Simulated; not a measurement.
## Molecular dynamics, with input and output: BH₂Cl₂F (part 1 of 3)

The run: molecular dynamics of BH₂Cl₂F. Method and program: RKS PBE/def2-SVP.

It belongs to a series of runs on one base structure; here: dynamics from the highest image of the converged band. Figures and captions count atoms from 1; the log counts them from 0 in places.

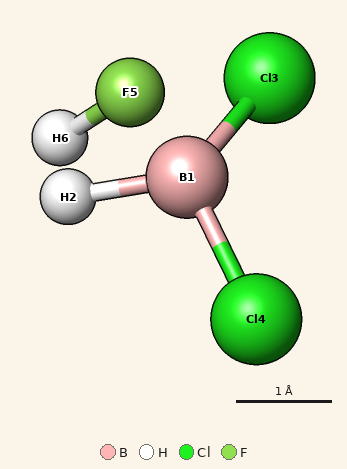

**Figure 1.** The starting structure (ball-and-stick view, seen at a tilt; atoms are numbered from 1 in the order of the input). Bond lengths as drawn: B–Cl 1.77 Å, B–H 1.33 Å and F–H 1.16 Å.

## The input
```yaml
crystal:
  periodic: [false, false, false]
  atoms:
    - { symbol: B, position_ang: [0.012974, -0.222395, 0.019273] }
    - { symbol: H, position_ang: [0.011617, 0.199226, 1.280826] }
    - { symbol: Cl, position_ang: [1.544655, 0.166098, -0.782626] }
    - { symbol: Cl, position_ang: [-1.540312, 0.108557, -0.766721] }
    - { symbol: F, position_ang: [0.044707, -1.765347, 0.591846] }
    - { symbol: H, position_ang: [0.032258, -0.888739, 1.347804] }
basis:
  gaussian: { orbitals: def2-SVP }
hamiltonian:
  xc: pbe
md:
  timestep: 0.5
  n_steps: 200
  ensemble: nve
  temperature: 300.0
  initial_velocities: maxwell_boltzmann
  seed: 5432
```

Machine: 1 thread of Intel Xeon (Sapphire Rapids), 32 GiB of memory available, shared host.

Launch command:
```bash
dft run input.yaml --threads 1 --pin off --max-ram 2048MiB --backend cpu --events-out ev --progress --plain --runs-dir out
```

## Output
```
Engine: dft, x86_64-unknown-linux-gnu
Functional definition: PBE
  parameter kappa = 0.804
  parameter beta = 0.06672455060314922
  exchange = pbe_x(kappa = kappa, mu = beta*pi^2/3)
  correlation = pbe_c(beta = beta)
808 factors; their error is unknown
mean field evaluation 1: about -28446.8926 eV, gradient 2.3e1 eV
mean field evaluation 2: about -28445.4321 eV, gradient 3.8e1 eV
mean field evaluation 4: about -28447.9073 eV, gradient 1.9e0 eV
mean field evaluation 8: about -28447.9134 eV, gradient 1.8e-2 eV
mean field evaluation 16: about -28447.8705 eV, gradient 7.6e-5 eV
mean field -28447.87046049 eV, -1045.4399567640 hartree, gradient 7.6e-5 eV, S^2 0.000000; 0 other end points of the search recorded, 0 dependent functions left out
the calculation of the forces begins
reference -28447.87048509 eV, -1045.4399576679 hartree; 25, 25 occupied and 49, 49 virtual orbitals, 808 factors
md step     0: t =     0.00 fs  T =   300.0 K  F+E_penalty+E_count = -28447.87046049 eV  E_kin = 0.155112 eV  conserved = -28447.71534850 eV  (24 SCF iters)
these checks for a lower state are left out or cut short: starts, cluster_reference, orbital_swaps, neighbouring_geometries, increment
808 factors; their error is unknown
mean field -28447.86823363 eV, -1045.4398749281 hartree, gradient 1.3e-5 eV, S^2 0.000000; 0 other end points of the search recorded, 0 dependent functions left out
the calculation of the forces begins
reference -28447.86825827 eV, -1045.4398758337 hartree; 25, 25 occupied and 49, 49 virtual orbitals, 808 factors
md step     1: t =     0.50 fs  T =   295.8 K  F+E_penalty+E_count = -28447.86823363 eV  E_kin = 0.152918 eV  conserved = -28447.71531533 eV  (30 SCF iters)
[... from here on the SCF iterations and repeated set-up lines of each step are left out, up to the last step ...]
md step     2: t =     1.00 fs  T =   283.8 K  F+E_penalty+E_count = -28447.86199239 eV  E_kin = 0.146748 eV  conserved = -28447.71524466 eV  (29 SCF iters)
md step     3: t =     1.50 fs  T =   266.3 K  F+E_penalty+E_count = -28447.85281625 eV  E_kin = 0.137668 eV  conserved = -28447.71514785 eV  (29 SCF iters)
md step     4: t =     2.00 fs  T =   246.0 K  F+E_penalty+E_count = -28447.84220890 eV  E_kin = 0.127171 eV  conserved = -28447.71503787 eV  (30 SCF iters)
md step     5: t =     2.50 fs  T =   226.2 K  F+E_penalty+E_count = -28447.83189267 eV  E_kin = 0.116965 eV  conserved = -28447.71492799 eV  (29 SCF iters)
md step     6: t =     3.00 fs  T =   210.4 K  F+E_penalty+E_count = -28447.82359569 eV  E_kin = 0.108765 eV  conserved = -28447.71483064 eV  (30 SCF iters)
md step     7: t =     3.50 fs  T =   201.3 K  F+E_penalty+E_count = -28447.81885386 eV  E_kin = 0.104098 eV  conserved = -28447.71475620 eV  (30 SCF iters)
md step     8: t =     4.00 fs  T =   201.4 K  F+E_penalty+E_count = -28447.81884271 eV  E_kin = 0.104130 eV  conserved = -28447.71471268 eV  (30 SCF iters)
md step     9: t =     4.50 fs  T =   211.9 K  F+E_penalty+E_count = -28447.82424534 eV  E_kin = 0.109537 eV  conserved = -28447.71470795 eV  (30 SCF iters)
md step    10: t =     5.00 fs  T =   232.9 K  F+E_penalty+E_count = -28447.83514458 eV  E_kin = 0.120397 eV  conserved = -28447.71474800 eV  (29 SCF iters)
md step    11: t =     5.50 fs  T =   263.2 K  F+E_penalty+E_count = -28447.85093613 eV  E_kin = 0.136096 eV  conserved = -28447.71484007 eV  (28 SCF iters)
md step    12: t =     6.00 fs  T =   300.3 K  F+E_penalty+E_count = -28447.87024342 eV  E_kin = 0.155252 eV  conserved = -28447.71499191 eV  (28 SCF iters)
md step    13: t =     6.50 fs  T =   339.7 K  F+E_penalty+E_count = -28447.89084277 eV  E_kin = 0.175634 eV  conserved = -28447.71520913 eV  (28 SCF iters)
md step    14: t =     7.00 fs  T =   375.5 K  F+E_penalty+E_count = -28447.90964790 eV  E_kin = 0.194162 eV  conserved = -28447.71548600 eV  (28 SCF iters)
md step    15: t =     7.50 fs  T =   400.6 K  F+E_penalty+E_count = -28447.92289630 eV  E_kin = 0.207109 eV  conserved = -28447.71578686 eV  (28 SCF iters)
md step    16: t =     8.00 fs  T =   407.7 K  F+E_penalty+E_count = -28447.92680737 eV  E_kin = 0.210787 eV  conserved = -28447.71602059 eV  (26 SCF iters)
md step    17: t =     8.50 fs  T =   392.6 K  F+E_penalty+E_count = -28447.91903682 eV  E_kin = 0.203003 eV  conserved = -28447.71603362 eV  (27 SCF iters)
md step    18: t =     9.00 fs  T =   358.3 K  F+E_penalty+E_count = -28447.90091826 eV  E_kin = 0.185245 eV  conserved = -28447.71567291 eV  (27 SCF iters)
md step    19: t =     9.50 fs  T =   318.1 K  F+E_penalty+E_count = -28447.87942794 eV  E_kin = 0.164474 eV  conserved = -28447.71495400 eV  (28 SCF iters)
md step    20: t =    10.00 fs  T =   294.4 K  F+E_penalty+E_count = -28447.86644793 eV  E_kin = 0.152229 eV  conserved = -28447.71421923 eV  (28 SCF iters)
md step    21: t =    10.50 fs  T =   308.2 K  F+E_penalty+E_count = -28447.87338043 eV  E_kin = 0.159377 eV  conserved = -28447.71400301 eV  (28 SCF iters)
md step    22: t =    11.00 fs  T =   365.2 K  F+E_penalty+E_count = -28447.90340371 eV  E_kin = 0.188847 eV  conserved = -28447.71455683 eV  (28 SCF iters)
md step    23: t =    11.50 fs  T =   449.6 K  F+E_penalty+E_count = -28447.94802569 eV  E_kin = 0.232469 eV  conserved = -28447.71555677 eV  (29 SCF iters)
md step    24: t =    12.00 fs  T =   532.7 K  F+E_penalty+E_count = -28447.99184068 eV  E_kin = 0.275437 eV  conserved = -28447.71640385 eV  (28 SCF iters)
md step    25: t =    12.50 fs  T =   589.2 K  F+E_penalty+E_count = -28448.02135635 eV  E_kin = 0.304633 eV  conserved = -28447.71672293 eV  (28 SCF iters)
md step    26: t =    13.00 fs  T =   608.0 K  F+E_penalty+E_count = -28448.03085840 eV  E_kin = 0.314343 eV  conserved = -28447.71651517 eV  (27 SCF iters)
md step    27: t =    13.50 fs  T =   593.4 K  F+E_penalty+E_count = -28448.02280025 eV  E_kin = 0.306809 eV  conserved = -28447.71599122 eV  (27 SCF iters)
md step    28: t =    14.00 fs  T =   559.8 K  F+E_penalty+E_count = -28448.00484148 eV  E_kin = 0.289463 eV  conserved = -28447.71537805 eV  (28 SCF iters)
md step    29: t =    14.50 fs  T =   525.2 K  F+E_penalty+E_count = -28447.98636172 eV  E_kin = 0.271525 eV  conserved = -28447.71483635 eV  (29 SCF iters)
md step    30: t =    15.00 fs  T =   505.5 K  F+E_penalty+E_count = -28447.97584063 eV  E_kin = 0.261382 eV  conserved = -28447.71445894 eV  (29 SCF iters)
md step    31: t =    15.50 fs  T =   512.5 K  F+E_penalty+E_count = -28447.97925602 eV  E_kin = 0.264958 eV  conserved = -28447.71429758 eV  (27 SCF iters)
md step    32: t =    16.00 fs  T =   550.8 K  F+E_penalty+E_count = -28447.99916309 eV  E_kin = 0.284775 eV  conserved = -28447.71438782 eV  (28 SCF iters)
md step    33: t =    16.50 fs  T =   617.6 K  F+E_penalty+E_count = -28448.03410651 eV  E_kin = 0.319347 eV  conserved = -28447.71475989 eV  (28 SCF iters)
md step    34: t =    17.00 fs  T =   701.7 K  F+E_penalty+E_count = -28448.07823170 eV  E_kin = 0.362809 eV  conserved = -28447.71542284 eV  (28 SCF iters)
md step    35: t =    17.50 fs  T =   783.4 K  F+E_penalty+E_count = -28448.12137533 eV  E_kin = 0.405071 eV  conserved = -28447.71630461 eV  (27 SCF iters)
md step    36: t =    18.00 fs  T =   838.2 K  F+E_penalty+E_count = -28448.15055401 eV  E_kin = 0.433407 eV  conserved = -28447.71714735 eV  (27 SCF iters)
md step    37: t =    18.50 fs  T =   844.9 K  F+E_penalty+E_count = -28448.15429547 eV  E_kin = 0.436852 eV  conserved = -28447.71744329 eV  (27 SCF iters)
md step    38: t =    19.00 fs  T =   800.1 K  F+E_penalty+E_count = -28448.13032743 eV  E_kin = 0.413672 eV  conserved = -28447.71665501 eV  (27 SCF iters)
md step    39: t =    19.50 fs  T =   730.8 K  F+E_penalty+E_count = -28448.09274959 eV  E_kin = 0.377852 eV  conserved = -28447.71489799 eV  (25 SCF iters)
md step    40: t =    20.00 fs  T =   687.6 K  F+E_penalty+E_count = -28448.06892730 eV  E_kin = 0.355496 eV  conserved = -28447.71343087 eV  (25 SCF iters)
md step    41: t =    20.50 fs  T =   709.8 K  F+E_penalty+E_count = -28448.08066143 eV  E_kin = 0.367006 eV  conserved = -28447.71365531 eV  (25 SCF iters)
md step    42: t =    21.00 fs  T =   791.4 K  F+E_penalty+E_count = -28448.12458175 eV  E_kin = 0.409206 eV  conserved = -28447.71537597 eV  (25 SCF iters)
md step    43: t =    21.50 fs  T =   885.6 K  F+E_penalty+E_count = -28448.17493766 eV  E_kin = 0.457892 eV  conserved = -28447.71704578 eV  (25 SCF iters)
md step    44: t =    22.00 fs  T =   943.7 K  F+E_penalty+E_count = -28448.20554175 eV  E_kin = 0.487956 eV  conserved = -28447.71758561 eV  (25 SCF iters)
md step    45: t =    22.50 fs  T =   946.2 K  F+E_penalty+E_count = -28448.20630308 eV  E_kin = 0.489234 eV  conserved = -28447.71706928 eV  (25 SCF iters)
md step    46: t =    23.00 fs  T =   903.9 K  F+E_penalty+E_count = -28448.18346734 eV  E_kin = 0.467377 eV  conserved = -28447.71609021 eV  (25 SCF iters)
md step    47: t =    23.50 fs  T =   843.6 K  F+E_penalty+E_count = -28448.15130130 eV  E_kin = 0.436158 eV  conserved = -28447.71514305 eV  (25 SCF iters)
md step    48: t =    24.00 fs  T =   792.8 K  F+E_penalty+E_count = -28448.12435971 eV  E_kin = 0.409884 eV  conserved = -28447.71447523 eV  (25 SCF iters)
md step    49: t =    24.50 fs  T =   771.8 K  F+E_penalty+E_count = -28448.11320930 eV  E_kin = 0.399037 eV  conserved = -28447.71417199 eV  (25 SCF iters)
md step    50: t =    25.00 fs  T =   790.0 K  F+E_penalty+E_count = -28448.12272083 eV  E_kin = 0.408461 eV  conserved = -28447.71425949 eV  (25 SCF iters)
md step    51: t =    25.50 fs  T =   844.7 K  F+E_penalty+E_count = -28448.15148926 eV  E_kin = 0.436738 eV  conserved = -28447.71475172 eV  (25 SCF iters)
md step    52: t =    26.00 fs  T =   920.7 K  F+E_penalty+E_count = -28448.19169257 eV  E_kin = 0.476064 eV  conserved = -28447.71562812 eV  (25 SCF iters)
md step    53: t =    26.50 fs  T =   992.2 K  F+E_penalty+E_count = -28448.22975112 eV  E_kin = 0.513016 eV  conserved = -28447.71673477 eV  (25 SCF iters)
md step    54: t =    27.00 fs  T =  1028.2 K  F+E_penalty+E_count = -28448.24924688 eV  E_kin = 0.531605 eV  conserved = -28447.71764142 eV  (25 SCF iters)
md step    55: t =    27.50 fs  T =  1006.4 K  F+E_penalty+E_count = -28448.23798481 eV  E_kin = 0.520355 eV  conserved = -28447.71762982 eV  (25 SCF iters)
md step    56: t =    28.00 fs  T =   933.0 K  F+E_penalty+E_count = -28448.19859877 eV  E_kin = 0.482405 eV  conserved = -28447.71619424 eV  (25 SCF iters)
md step    57: t =    28.50 fs  T =   852.2 K  F+E_penalty+E_count = -28448.15464146 eV  E_kin = 0.440611 eV  conserved = -28447.71403021 eV  (26 SCF iters)
md step    58: t =    29.00 fs  T =   823.5 K  F+E_penalty+E_count = -28448.13883796 eV  E_kin = 0.425779 eV  conserved = -28447.71305923 eV  (25 SCF iters)
md step    59: t =    29.50 fs  T =   872.4 K  F+E_penalty+E_count = -28448.16540664 eV  E_kin = 0.451079 eV  conserved = -28447.71432759 eV  (25 SCF iters)
md step    60: t =    30.00 fs  T =   965.3 K  F+E_penalty+E_count = -28448.21563534 eV  E_kin = 0.499080 eV  conserved = -28447.71655562 eV  (25 SCF iters)
md step    61: t =    30.50 fs  T =  1040.1 K  F+E_penalty+E_count = -28448.25563180 eV  E_kin = 0.537768 eV  conserved = -28447.71786345 eV  (25 SCF iters)
md step    62: t =    31.00 fs  T =  1055.9 K  F+E_penalty+E_count = -28448.26365012 eV  E_kin = 0.545937 eV  conserved = -28447.71771278 eV  (25 SCF iters)
md step    63: t =    31.50 fs  T =  1011.4 K  F+E_penalty+E_count = -28448.23964216 eV  E_kin = 0.522957 eV  conserved = -28447.71668519 eV  (25 SCF iters)
md step    64: t =    32.00 fs  T =   933.0 K  F+E_penalty+E_count = -28448.19789949 eV  E_kin = 0.482401 eV  conserved = -28447.71549883 eV  (25 SCF iters)
md step    65: t =    32.50 fs  T =   854.3 K  F+E_penalty+E_count = -28448.15629428 eV  E_kin = 0.441723 eV  conserved = -28447.71457169 eV  (25 SCF iters)
md step    66: t =    33.00 fs  T =   803.2 K  F+E_penalty+E_count = -28448.12933257 eV  E_kin = 0.415272 eV  conserved = -28447.71406093 eV  (25 SCF iters)
md step    67: t =    33.50 fs  T =   795.2 K  F+E_penalty+E_count = -28448.12516872 eV  E_kin = 0.411163 eV  conserved = -28447.71400567 eV  (25 SCF iters)
md step    68: t =    34.00 fs  T =   832.2 K  F+E_penalty+E_count = -28448.14468049 eV  E_kin = 0.430265 eV  conserved = -28447.71441519 eV  (25 SCF iters)
md step    69: t =    34.50 fs  T =   901.4 K  F+E_penalty+E_count = -28448.18130758 eV  E_kin = 0.466034 eV  conserved = -28447.71527314 eV  (24 SCF iters)
md step    70: t =    35.00 fs  T =   977.0 K  F+E_penalty+E_count = -28448.22159515 eV  E_kin = 0.505139 eV  conserved = -28447.71645591 eV  (25 SCF iters)
md step    71: t =    35.50 fs  T =  1025.2 K  F+E_penalty+E_count = -28448.24767237 eV  E_kin = 0.530092 eV  conserved = -28447.71758017 eV  (25 SCF iters)
md step    72: t =    36.00 fs  T =  1017.0 K  F+E_penalty+E_count = -28448.24373952 eV  E_kin = 0.525816 eV  conserved = -28447.71792336 eV  (24 SCF iters)
md step    73: t =    36.50 fs  T =   948.2 K  F+E_penalty+E_count = -28448.20705180 eV  E_kin = 0.490258 eV  conserved = -28447.71679343 eV  (25 SCF iters)
md step    74: t =    37.00 fs  T =   855.7 K  F+E_penalty+E_count = -28448.15700623 eV  E_kin = 0.442457 eV  conserved = -28447.71454963 eV  (24 SCF iters)
md step    75: t =    37.50 fs  T =   802.5 K  F+E_penalty+E_count = -28448.12800602 eV  E_kin = 0.414937 eV  conserved = -28447.71306861 eV  (24 SCF iters)
md step    76: t =    38.00 fs  T =   827.8 K  F+E_penalty+E_count = -28448.14190913 eV  E_kin = 0.428012 eV  conserved = -28447.71389728 eV  (24 SCF iters)
md step    77: t =    38.50 fs  T =   909.8 K  F+E_penalty+E_count = -28448.18656513 eV  E_kin = 0.470420 eV  conserved = -28447.71614463 eV  (24 SCF iters)
md step    78: t =    39.00 fs  T =   987.1 K  F+E_penalty+E_count = -28448.22809740 eV  E_kin = 0.510366 eV  conserved = -28447.71773146 eV  (24 SCF iters)
md step    79: t =    39.50 fs  T =  1011.3 K  F+E_penalty+E_count = -28448.24068362 eV  E_kin = 0.522899 eV  conserved = -28447.71778460 eV  (25 SCF iters)
md step    80: t =    40.00 fs  T =   975.0 K  F+E_penalty+E_count = -28448.22092174 eV  E_kin = 0.504122 eV  conserved = -28447.71679945 eV  (25 SCF iters)
md step    81: t =    40.50 fs  T =   902.3 K  F+E_penalty+E_count = -28448.18208442 eV  E_kin = 0.466514 eV  conserved = -28447.71557041 eV  (24 SCF iters)
md step    82: t =    41.00 fs  T =   827.5 K  F+E_penalty+E_count = -28448.14244668 eV  E_kin = 0.427852 eV  conserved = -28447.71459485 eV  (24 SCF iters)
md step    83: t =    41.50 fs  T =   779.6 K  F+E_penalty+E_count = -28448.11716327 eV  E_kin = 0.403103 eV  conserved = -28447.71406076 eV  (25 SCF iters)
md step    84: t =    42.00 fs  T =   775.1 K  F+E_penalty+E_count = -28448.11474588 eV  E_kin = 0.400742 eV  conserved = -28447.71400346 eV  (25 SCF iters)
md step    85: t =    42.50 fs  T =   815.6 K  F+E_penalty+E_count = -28448.13613031 eV  E_kin = 0.421713 eV  conserved = -28447.71441700 eV  (26 SCF iters)
md step    86: t =    43.00 fs  T =   888.6 K  F+E_penalty+E_count = -28448.17470476 eV  E_kin = 0.459429 eV  conserved = -28447.71527598 eV  (25 SCF iters)
md step    87: t =    43.50 fs  T =   968.0 K  F+E_penalty+E_count = -28448.21696897 eV  E_kin = 0.500505 eV  conserved = -28447.71646419 eV  (25 SCF iters)
md step    88: t =    44.00 fs  T =  1019.8 K  F+E_penalty+E_count = -28448.24489460 eV  E_kin = 0.527271 eV  conserved = -28447.71762335 eV  (25 SCF iters)
md step    89: t =    44.50 fs  T =  1013.5 K  F+E_penalty+E_count = -28448.24208431 eV  E_kin = 0.524038 eV  conserved = -28447.71804586 eV  (25 SCF iters)
md step    90: t =    45.00 fs  T =   943.2 K  F+E_penalty+E_count = -28448.20464408 eV  E_kin = 0.487655 eV  conserved = -28447.71698898 eV  (25 SCF iters)
```

The PBE/def2-SVP dynamics run behind this (6 atoms in its input) took 3.9 min (wall time) on one thread of Intel Xeon Platinum 8488C (Sapphire Rapids). The machine was shared with other jobs. The program was a development build.
